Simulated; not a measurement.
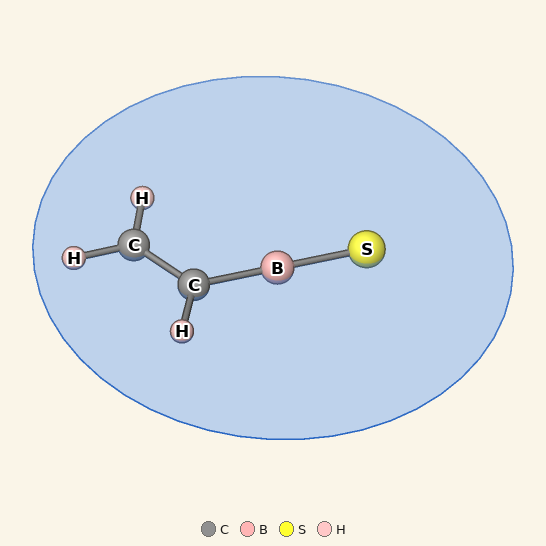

All proper rotation axes (lines) and mirror planes (discs) of the structure are drawn in. Depth is shown by fading: the farther an atom, the more it takes the colour of the background. The geometry was computed by an optimisation with PBE0-D4/def2-TZVP. No frequency run is at hand to confirm it as a minimum.

### Name the symmetry elements and the point group.

It has 1 mirror plane. Point group Cs. The group has 2 operations. The geometry is achiral, and symmetry allows a dipole moment.

The PBE0-D4/def2-TZVP run behind this (7 atoms in its input) took 20 s (wall time) on 2 threads of AMD EPYC 7R43. The host was shared, and the program was a development build.
